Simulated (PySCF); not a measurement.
## NMR shielding calculation, with input and output: C$_{5}$H$_{9}$FOS

System: C$_{5}$H$_{9}$FOS.
Method: GIAO PBE0/pcSseg-1 NMR shielding, non-relativistic, gas phase (PySCF 2.14.0).

The geometry comes from this level: GFN2-xTB, NEB image 0 of 0 to 8. It belongs to a series of runs on one base structure; here: NEB image 0 of 0 to 8. Figures and captions count atoms from 1; the log counts them from 0 in places.

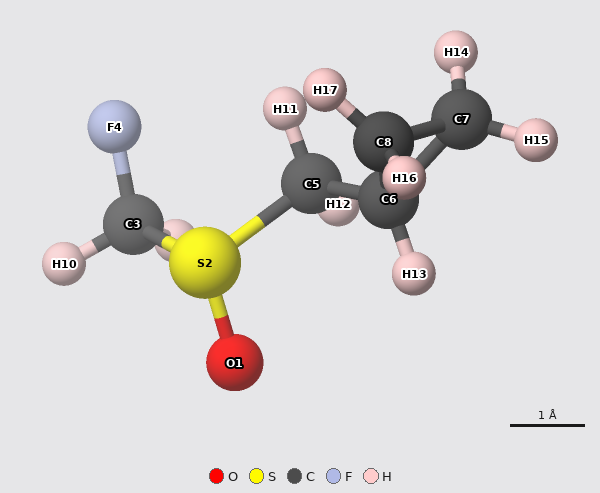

Fig. 1: The structure (ball-and-stick view, seen at a tilt; atoms are numbered from 1 in the order of the input).

Input file:
```
{"job": {"kind": "nmr", "xc": "PBE0", "basis": "pcSseg-1", "pop": false}, "charge": 0, "multiplicity": 1}
O      1.605400    -0.510600    -1.921000
S      1.359400     0.488100    -0.884700
C      2.887500     0.363100     0.211000
F      2.708100     1.073500     1.358100
C      0.236700    -0.318100     0.358300
C     -1.138400    -0.424300    -0.233300
C     -2.334900    -0.494600     0.669600
C     -2.076700     0.741000    -0.137300
H      3.063200    -0.684400     0.463800
H      3.733900     0.787300    -0.333200
H      0.245000     0.312900     1.244800
H      0.648100    -1.301800     0.584200
H     -1.164300    -1.009800    -1.144200
H     -2.167100    -0.451400     1.735100
H     -3.154500    -1.135900     0.385600
H     -2.722100     0.952900    -0.975200
H     -1.736100     1.624200     0.381700
```

The first line tells a small driver script what to run in PySCF; the rest is the geometry in Å.

Run on 1 CPU thread, shared host.

Command:
```bash
OMP_NUM_THREADS=1 python <driver script> task.json out
```

Log:
```
coarse grid: 14808 points
cycle   1  E = -768.2523322351  dE =  1.356e+00  |g| = 9.818e-01  |ddm| = 3.770e+00
cycle   2  E = -767.4172905072  dE =  8.350e-01  |g| = 2.227e+00  |ddm| = 3.374e+00
cycle   3  E = -768.4202122967  dE = -1.003e+00  |g| = 2.852e-01  |ddm| = 2.879e+00
cycle   4  E = -768.4343411850  dE = -1.413e-02  |g| = 1.371e-01  |ddm| = 3.715e-01
cycle   5  E = -768.4376470590  dE = -3.306e-03  |g| = 2.298e-02  |ddm| = 1.154e-01
cycle   6  E = -768.4377528318  dE = -1.058e-04  |g| = 8.659e-03  |ddm| = 2.394e-02
cycle   7  E = -768.4377686715  dE = -1.584e-05  |g| = 1.546e-03  |ddm| = 7.288e-03
cycle   8  E = -768.4377692444  dE = -5.729e-07  |g| = 4.250e-04  |ddm| = 2.722e-03
final grid: 138952 points
cycle   9  E = -768.5055763641  dE = -3.938e-05  |g| = 1.167e-02  |ddm| = 3.076e-02
cycle  10  E = -768.5055313083  dE =  4.506e-05  |g| = 1.863e-02  |ddm| = 2.660e-02
cycle  11  E = -768.5056057655  dE = -7.446e-05  |g| = 3.061e-03  |ddm| = 1.865e-02
cycle  12  E = -768.5056075776  dE = -1.812e-06  |g| = 2.729e-04  |ddm| = 2.655e-03
cycle  13  E = -768.5056075904  dE = -1.287e-08  |g| = 1.233e-04  |ddm| = 3.959e-04
cycle  14  E = -768.5056075929  dE = -2.508e-09  |g| = 3.610e-05  |ddm| = 1.101e-04
cycle  15  E = -768.5056075932  dE = -2.701e-10  |g| = 6.125e-06  |ddm| = 4.086e-05
```

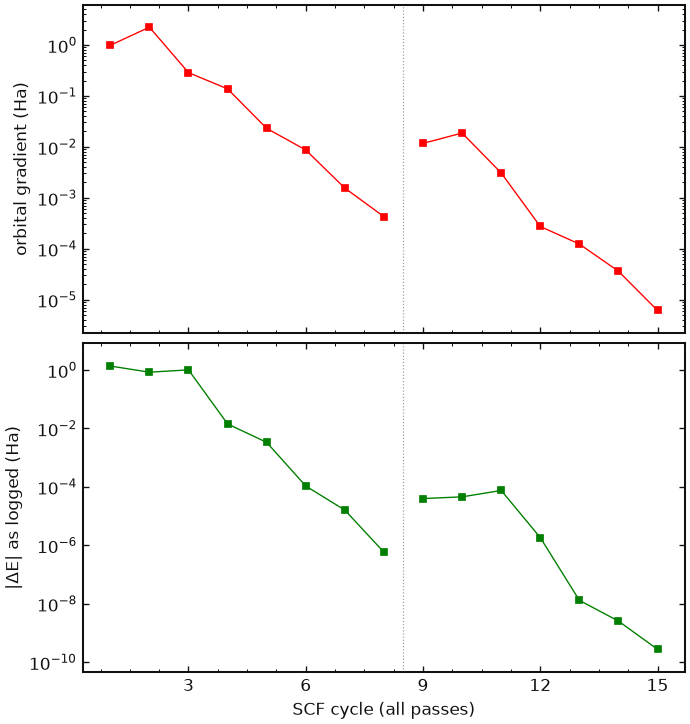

Fig. 2: Convergence of the self-consistent field: orbital gradient and size of the energy change against the SCF cycle. The dotted line marks the change from a coarse to the final integration grid. The first 8 cycles use a coarse grid, the final grid takes over at cycle 9, and the field converges after 15 cycles in all.

```
converged SCF energy = -768.5056075932

GIAO shielding tensors (ppm)
atom      isotropic    diamagn.    paramagn.     s11        s22        s33       span
  0 O      303.536     397.155     -93.619     82.519    340.449    487.639    405.120
  1 S      162.318    1053.171    -890.853     -5.989     82.758    410.184    416.173
  2 C       83.096     247.248    -164.152     51.939     69.832    127.516     75.577
  3 F      411.532     474.400     -62.867    360.280    394.365    479.952    119.672
  4 C      118.603     254.232    -135.629     95.824    108.155    151.829     56.005
  5 C      179.282     247.430     -68.148    149.877    172.173    215.796     65.919
  6 C      178.626     254.023     -75.397    150.012    175.999    209.866     59.854
  7 C      178.854     251.990     -73.136    147.332    176.514    212.717     65.385
  8 H       26.787      29.181      -2.393     24.530     26.736     29.096      4.566
  9 H       26.090      27.515      -1.425     23.191     26.375     28.704      5.513
 10 H       29.920      33.320      -3.400     24.636     31.010     34.114      9.478
 11 H       28.580      32.798      -4.218     24.060     28.530     33.150      9.090
 12 H       30.250      31.593      -1.343     22.947     28.832     38.971     16.024
 13 H       31.367      31.389      -0.022     25.434     28.824     39.843     14.409
 14 H       30.844      30.028       0.815     24.894     26.480     41.157     16.263
 15 H       30.993      30.189       0.804     25.556     26.254     41.170     15.614
 16 H       31.488      31.339       0.149     26.306     28.590     39.567     13.262
```

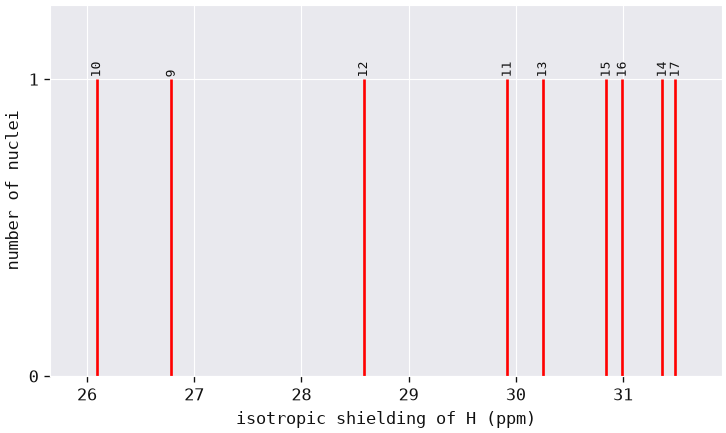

Fig. 3: Isotropic shieldings of the hydrogen nuclei in this fixed geometry, labelled by atom number; shielding grows to the right, so chemical shift grows to the left. The least shielded is H10 (26.1 ppm), the most shielded H17 (31.5 ppm).

Key numbers:

| quantity | value |
| --- | --- |
| outcome | converged |
| total energy | −768.505608 hartree |
| HOMO | −6.82 eV |
| LUMO | 0.31 eV |
| dipole moment | 2.20 D |
| isotropic shielding, O | 303.5 ppm |
| isotropic shielding, S | 162.3 ppm |
| isotropic shielding, C | 83.1 to 179.3 ppm |
| isotropic shielding, F | 411.5 ppm |
| isotropic shielding, H | 26.1 to 31.5 ppm |
| wall time | 69 s |
| peak memory | 0.84 GiB |

Hardware: one thread of Intel Xeon at 2.5 GHz. The machine was shared with other jobs.
